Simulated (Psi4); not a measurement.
# Run report: BSiH4ClO2, energy and gradient calculation

- system: BSiH4ClO2, SMILES OB(Cl)O[SiH3]
- method: B3LYP/6-311+G**, RKS (Psi4 1.11)

The geometry comes from this level: PBE0-D4/def2-TZVP.

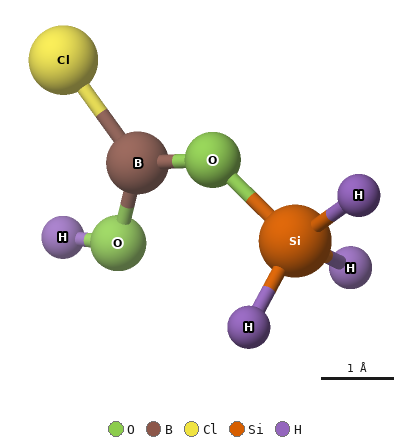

The structure (ball-and-stick view, seen at a tilt). Bond lengths as drawn: B–Cl 1.78 Å, B–O 1.34 to 1.36 Å, H–O 0.96 Å, H–Si 1.48 Å and O–Si 1.66 Å.

### The input (bclh4o2si.py)
```python
import psi4

psi4.set_memory('1600 MB')
psi4.set_num_threads(1)
psi4.core.set_output_file('bclh4o2si.out', False)

mol = psi4.geometry("""
0 1
O     -1.488800     0.491100     0.723100
B     -0.230000     0.993200     0.686000
Cl     0.150700     2.510600     1.524900
O      0.744500     0.354700     0.017900
Si     0.741000    -1.054400    -0.858000
H     -2.103900     1.027600     1.228100
H      2.126200    -1.243000    -1.344100
H     -0.193300    -0.936400    -2.003700
H      0.342200    -2.189700     0.008800
symmetry c1
""")

psi4.set_options(dict(basis='6-311+G**', reference='rks', scf_type='df', guess='gwh'))

energy_value, wavefunction = psi4.gradient("b3lyp", return_wfn=True)
print('gradient / Eh bohr^-1')
print(energy_value.np.round(6))
print(f'energy = {wavefunction.energy():.10f} Eh')
```

Machine: 1 thread of Intel Xeon @ 2.90GHz (Ice Lake), 192 GiB of memory available, shared host.

Command:
```bash
python bclh4o2si.py
```

### The program's output
```
gradient() will perform analytic gradient computation.

   => Loading Basis Set <=

    Name: 6-311+G**
    Role: ORBITAL
    Keyword: BASIS

         ---------------------------------------------------------
                                   SCF
                              RKS Reference
                        1 Threads,   1525 MiB Core
         ---------------------------------------------------------

  ==> Geometry <==

    Molecular point group: c1
    Full point group: C1

    Geometry (in Angstrom), charge = 0, multiplicity = 1:

       Center              X                  Y                   Z               Mass
    ------------   -----------------  -----------------  -----------------  -----------------
         O           -1.595514831342    -0.230776311989     0.299399309040    15.994914619570
         B           -0.336714831342     0.271323688011     0.262299309040    11.009305360000
         CL           0.043985168658     1.788723688011     1.101199309040    34.968852682000
         O            0.637785168658    -0.367176311989    -0.405800690960    15.994914619570
         SI           0.634285168658    -1.776276311989    -1.281700690960    27.976926534650
         H           -2.210614831342     0.305723688011     0.804399309040     1.007825032230
         H            2.019485168658    -1.964876311989    -1.767800690960     1.007825032230
         H           -0.300014831342    -1.658276311989    -2.427400690960     1.007825032230
         H            0.235485168658    -2.911576311989    -0.414900690960     1.007825032230

  Running in c1 symmetry.

  Rotational constants: A =      0.25538  B =      0.05135  C =      0.04341 [cm^-1]
  Rotational constants: A =   7655.98107  B =   1539.28593  C =   1301.25709 [MHz]
  Nuclear repulsion =  265.838890842442993

  Charge       = 0
  Multiplicity = 1
  Electrons    = 56
  Nalpha       = 28
  Nbeta        = 28

  ==> Algorithm <==

  SCF Algorithm Type is DF.
  DIIS enabled.
  MOM disabled.
  Fractional occupation disabled.
  Guess Type is GWH.
  Energy threshold   = 1.00e-08
  Density threshold  = 1.00e-08
  Integral threshold = 1.00e-12

  ==> Primary Basis <==

  Basis Set: 6-311+G**
    Blend: 6-311+G**
    Number of shells: 74
    Number of basis functions: 150
    Number of Cartesian functions: 155
    Spherical Harmonics?: true
    Max angular momentum: 2

  ==> DFT Potential <==

   => LibXC <=

    Version 7.1.2

   => Composite Functional: B3LYP <=

    B3LYP Hyb-GGA Exchange-Correlation Functional

    Deriv               =              1
    GGA                 =           TRUE
    Meta                =          FALSE

    Exchange Hybrid     =           TRUE
    MP2 Hybrid          =          FALSE

   => Exchange Functionals <=

    0.0800   Slater exchange
    0.7200         Becke 88

   => Exact (HF) Exchange <=

    0.2000               HF

   => Correlation Functionals <=

    0.1900   Vosko, Wilk & Nusair (VWN5_RPA)
    0.8100   Lee, Yang & Parr

   => LibXC Density Thresholds  <==

    XC_HYB_GGA_XC_B3LYP:  1.00E-15

   => Molecular Quadrature <=

    Radial Scheme          =       TREUTLER
    Pruning Scheme         =           NONE
    Nuclear Scheme         =       TREUTLER

    Blocking Scheme        =         OCTREE
    BS radius alpha        =              1
    Pruning alpha          =              1
    Radial Points          =             75
    Spherical Points       =            302
    Total Points           =         195298
    Total Blocks           =           1507
    Max Points             =            256
    Max Functions          =            136
    Weights Tolerance      =       1.00E-15

   => Loading Basis Set <=

    Name: (6-311+G** AUX)
    Role: JKFIT
    Keyword: DF_BASIS_SCF

  ==> Integral Setup <==

  DFHelper Memory: AOs need 0.122 GiB; user supplied 0.531 GiB.
  SCF_SUBTYPE=INCORE selected. In-core MEM_DF algorithm will be used.
  Using in-core AOs.

  ==> MemDFJK: Density-Fitted J/K Matrices <==

    J tasked:                   Yes
    K tasked:                   Yes
    wK tasked:                   No
    Memory [MiB]:               543
    Algorithm:                 Core
    Schwarz Cutoff:           1E-12
    Mask sparsity (%):       6.8000
    Fitting Condition:        1E-10

   => Auxiliary Basis Set <=

  Basis Set: (6-311+G** AUX)
    Blend: HEAVY-AUG-CC-PVTZ-JKFIT
    Number of shells: 214
    Number of basis functions: 724
    Number of Cartesian functions: 893
    Spherical Harmonics?: true
    Max angular momentum: 4

  Cached 100.0% of DFT collocation blocks in 0.586 [GiB].

  Minimum eigenvalue in the overlap matrix is 5.7578284729E-04.
  Reciprocal condition number of the overlap matrix is 6.6366336837E-05.
    Using symmetric orthogonalization.

  ==> Pre-Iterations <==

  SCF Guess: Generalized Wolfsberg-Helmholtz applied to core Hamiltonian.

   -------------------------------------------------------
    Irrep   Nso     Nmo     Nalpha   Nbeta   Ndocc  Nsocc
   -------------------------------------------------------
     A        150     150      28      28      28       0
   -------------------------------------------------------
    Total     150     150      28      28      28       0
   -------------------------------------------------------

  ==> Iterations <==

                           Total Energy        Delta E     RMS |[F,P]|

   @DF-RKS iter   1:  -852.76078423738636   -8.52761e+02   6.00304e-01 ADIIS
   @DF-RKS iter   2:  -863.85635085121373   -1.10956e+01   5.79909e-02 ADIIS/DIIS
   @DF-RKS iter   3:  -902.82702117574422   -3.89707e+01   4.00838e-02 ADIIS/DIIS
   @DF-RKS iter   4:  -924.37430590235647   -2.15473e+01   1.90682e-02 ADIIS/DIIS
   @DF-RKS iter   5:  -927.11962676052542   -2.74532e+00   7.74604e-03 ADIIS/DIIS
   @DF-RKS iter   6:  -927.60711534550956   -4.87489e-01   2.92933e-03 ADIIS/DIIS
   @DF-RKS iter   7:  -927.68566491006561   -7.85496e-02   1.06189e-03 ADIIS/DIIS
   @DF-RKS iter   8:  -927.69555539991427   -9.89049e-03   2.67367e-04 ADIIS/DIIS
   @DF-RKS iter   9:  -927.69613671715160   -5.81317e-04   9.32860e-05 DIIS
   @DF-RKS iter  10:  -927.69621049137652   -7.37742e-05   2.83241e-05 DIIS
   @DF-RKS iter  11:  -927.69621641453068   -5.92315e-06   1.08363e-05 DIIS
   @DF-RKS iter  12:  -927.69621742852064   -1.01399e-06   1.42024e-06 DIIS
   @DF-RKS iter  13:  -927.69621744554763   -1.70270e-08   2.47791e-07 DIIS
   @DF-RKS iter  14:  -927.69621744611482   -5.67184e-10   3.78508e-08 DIIS
   @DF-RKS iter  15:  -927.69621744612914   -1.43245e-11   8.83612e-09 DIIS
  Energy and wave function converged.

  ==> Post-Iterations <==

   Electrons on quadrature grid:
      Ntotal   =   56.0000054921 ; deviation = 5.492e-06

    Orbital Energies [Eh]
    ---------------------

    Doubly Occupied:

       1A   -101.546962     2A    -66.133730     3A    -19.165574
       4A    -19.147115     5A     -9.463477     6A     -7.225348
       7A     -7.219902     8A     -7.218817     9A     -6.852081
      10A     -5.305354    11A     -3.665579    12A     -3.662415
      13A     -3.662399    14A     -1.071483    15A     -1.032268
      16A     -0.838668    17A     -0.615786    18A     -0.583659
      19A     -0.486464    20A     -0.476504    21A     -0.445545
      22A     -0.412220    23A     -0.384430    24A     -0.382502
      25A     -0.342428    26A     -0.341430    27A     -0.329363
      28A     -0.325326

    Virtual:

      29A     -0.023672    30A     -0.001264    31A      0.011172
      32A      0.012469    33A      0.028929    34A      0.033867
      35A      0.043909    36A      0.055091    37A      0.055737
      38A      0.069797    39A      0.071046    40A      0.080615
      41A      0.093947    42A      0.110641    43A      0.110871
      44A      0.129409    45A      0.134643    46A      0.151699
      47A      0.173179    48A      0.188439    49A      0.194059
      50A      0.213848    51A      0.224048    52A      0.234193
      53A      0.244816    54A      0.261520    55A      0.268320
      56A      0.287635    57A      0.290279    58A      0.311740
      59A      0.341674    60A      0.369030    61A      0.378130
      62A      0.402924    63A      0.403824    64A      0.456976
      65A      0.458417    66A      0.482772    67A      0.486300
      68A      0.519876    69A      0.531311    70A      0.579625
      71A      0.586231    72A      0.598825    73A      0.629875
      74A      0.667001    75A      0.691801    76A      0.818005
      77A      0.848075    78A      0.853048    79A      0.867840
      80A      0.896018    81A      0.926981    82A      0.943126
      83A      0.971137    84A      0.972723    85A      1.039939
      86A      1.046521    87A      1.084818    88A      1.103851
      89A      1.126310    90A      1.153237    91A      1.196904
      92A      1.198789    93A      1.237367    94A      1.266347
      95A      1.278520    96A      1.312027    97A      1.385855
      98A      1.400321    99A      1.407514   100A      1.453510
     101A      1.510474   102A      1.541799   103A      1.614336
     104A      1.618283   105A      1.642037   106A      1.702306
     107A      1.819141   108A      1.820612   109A      1.893055
     110A      2.051280   111A      2.087096   112A      2.106117
     113A      2.278154   114A      2.279681   115A      2.328501
     116A      2.444081   117A      2.514014   118A      2.559677
     119A      2.591677   120A      2.638655   121A      2.694693
     122A      2.862293   123A      2.950378   124A      2.973627
     125A      3.114848   126A      3.131520   127A      3.213174
     128A      3.405708   129A      3.472217   130A      3.587659
     131A      3.842899   132A      4.926932   133A      4.966858
     134A      5.062772   135A      5.187787   136A      5.351463
     137A      5.565320   138A      5.700556   139A      9.792748
     140A     11.392809   141A     11.408606   142A     11.479114
     143A     14.585035   144A     25.878635   145A     25.976599
     146A     26.371118   147A     49.831299   148A     49.857950
     149A    141.157020   150A    215.788555

    Final Occupation by Irrep:
              A
    DOCC [    28 ]
    NA   [    28 ]
    NB   [    28 ]

  @DF-RKS Final Energy:  -927.69621744612914

   => Energetics <=

    Nuclear Repulsion Energy =            265.8388908424429928
    One-Electron Energy =               -1808.9012612983997315
    Two-Electron Energy =                 673.5182780181351063
    DFT Exchange-Correlation Energy =     -58.1521250083075856
    Empirical Dispersion Energy =           0.0000000000000000
    VV10 Nonlocal Energy =                  0.0000000000000000
    Total Energy =                       -927.6962174461291397

Computation Completed

Properties will be evaluated at   0.000000,   0.000000,   0.000000 [a0]

Properties computed using the SCF density matrix

 Multipole Moments:

 ------------------------------------------------------------------------------------
     Multipole            Electronic (a.u.)      Nuclear  (a.u.)        Total (a.u.)
 ------------------------------------------------------------------------------------

 L = 1.  Multiply by 2.5417464519 to convert [e a0] to [Debye]
 Dipole X            :         -0.5347312            0.0503979           -0.4843333
 Dipole Y            :          7.4466739           -7.7773067           -0.3306328
 Dipole Z            :          4.7836064           -4.8544016           -0.0707952
 Magnitude           :                                                    0.5906850

 ------------------------------------------------------------------------------------

	total time  =         12 seconds =       0.20 minutes

         ------------------------------------------------------------
                                   SCF GRAD
         ------------------------------------------------------------

  ==> Geometry <==

    Molecular point group: c1
    Full point group: C1

    Geometry (in Angstrom), charge = 0, multiplicity = 1:

       Center              X                  Y                   Z               Mass
    ------------   -----------------  -----------------  -----------------  -----------------
         O           -1.595514831342    -0.230776311989     0.299399309040    15.994914619570
         B           -0.336714831342     0.271323688011     0.262299309040    11.009305360000
         CL           0.043985168658     1.788723688011     1.101199309040    34.968852682000
         O            0.637785168658    -0.367176311989    -0.405800690960    15.994914619570
         SI           0.634285168658    -1.776276311989    -1.281700690960    27.976926534650
         H           -2.210614831342     0.305723688011     0.804399309040     1.007825032230
         H            2.019485168658    -1.964876311989    -1.767800690960     1.007825032230
         H           -0.300014831342    -1.658276311989    -2.427400690960     1.007825032230
         H            0.235485168658    -2.911576311989    -0.414900690960     1.007825032230

  Nuclear repulsion =  265.838890842442993

  ==> Basis Set <==

  Basis Set: 6-311+G**
    Blend: 6-311+G**
    Number of shells: 74
    Number of basis functions: 150
    Number of Cartesian functions: 155
    Spherical Harmonics?: true
    Max angular momentum: 2

  ==> DFJKGrad: Density-Fitted SCF Gradients <==

    Gradient:                    1
    J tasked:                  Yes
    K tasked:                  Yes
    wK tasked:                  No
    Integrals threads:           1
    Memory [MiB]:             1144
    Schwarz Cutoff:          1E-12
    Fitting Condition:       1E-10

   => Auxiliary Basis Set <=

  Basis Set: (6-311+G** AUX)
    Blend: HEAVY-AUG-CC-PVTZ-JKFIT
    Number of shells: 214
    Number of basis functions: 724
    Number of Cartesian functions: 893
    Spherical Harmonics?: true
    Max angular momentum: 4

  ==> DFT Potential <==

   => LibXC <=

    Version 7.1.2

   => Composite Functional: B3LYP <=

    B3LYP Hyb-GGA Exchange-Correlation Functional

    Deriv               =              1
    GGA                 =           TRUE
    Meta                =          FALSE

    Exchange Hybrid     =           TRUE
    MP2 Hybrid          =          FALSE

   => Exchange Functionals <=

    0.0800   Slater exchange
    0.7200         Becke 88

   => Exact (HF) Exchange <=

    0.2000               HF

   => Correlation Functionals <=

    0.1900   Vosko, Wilk & Nusair (VWN5_RPA)
    0.8100   Lee, Yang & Parr

   => LibXC Density Thresholds  <==

    XC_HYB_GGA_XC_B3LYP:  1.00E-15

   => Molecular Quadrature <=

    Radial Scheme          =       TREUTLER
    Pruning Scheme         =           NONE
    Nuclear Scheme         =       TREUTLER

    Blocking Scheme        =         OCTREE
    BS radius alpha        =              1
    Pruning alpha          =              1
    Radial Points          =             75
    Spherical Points       =            302
    Total Points           =         195298
    Total Blocks           =           1507
    Max Points             =            256
    Max Functions          =            136
    Weights Tolerance      =       1.00E-15

  -Total Gradient:
     Atom            X                  Y                   Z
    ------   -----------------  -----------------  -----------------
       1        0.002681142989     0.001561539501     0.000239727062
       2       -0.002045599692     0.001690460220     0.001617712053
       3       -0.001508377443    -0.006010572826    -0.003321423614
       4       -0.000078139738    -0.008420261242    -0.005233273582
       5       -0.001461597420     0.011854916595     0.007799755891
       6        0.002383893074    -0.000313017646    -0.000855995443
       7        0.000522258213    -0.000055562781    -0.000168051430
       8       -0.000272018610     0.000003715553    -0.000319180818
       9       -0.000136089352    -0.000320321491     0.000210844665

	total time  =          5 seconds =       0.08 minutes
```

### Standard output
```
gradient / Eh bohr^-1
[[ 2.6810e-03  1.5620e-03  2.4000e-04]
 [-2.0460e-03  1.6900e-03  1.6180e-03]
 [-1.5080e-03 -6.0110e-03 -3.3210e-03]
 [-7.8000e-05 -8.4200e-03 -5.2330e-03]
 [-1.4620e-03  1.1855e-02  7.8000e-03]
 [ 2.3840e-03 -3.1300e-04 -8.5600e-04]
 [ 5.2200e-04 -5.6000e-05 -1.6800e-04]
 [-2.7200e-04  4.0000e-06 -3.1900e-04]
 [-1.3600e-04 -3.2000e-04  2.1100e-04]]
energy = -927.6962174461 Eh
```

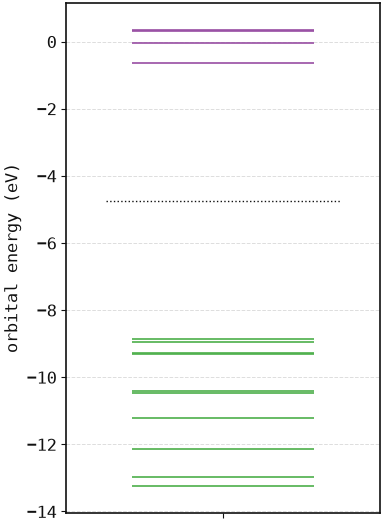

Orbital energies near the frontier; the dotted line parts filled from empty levels, and levels within 0.02 eV of each other stand side by side. Highest filled −8.85 eV, lowest empty −0.64 eV, 8.21 eV apart.

### Summary

```tsv
quantity	value
outcome	converged
total energy	−927.696217 hartree
basis functions	150
largest force	0.734 eV/Å
HOMO	−8.85 eV
LUMO	−0.64 eV
dipole moment	1.50 D
wall time	19 s
peak memory	0.94 GiB
```
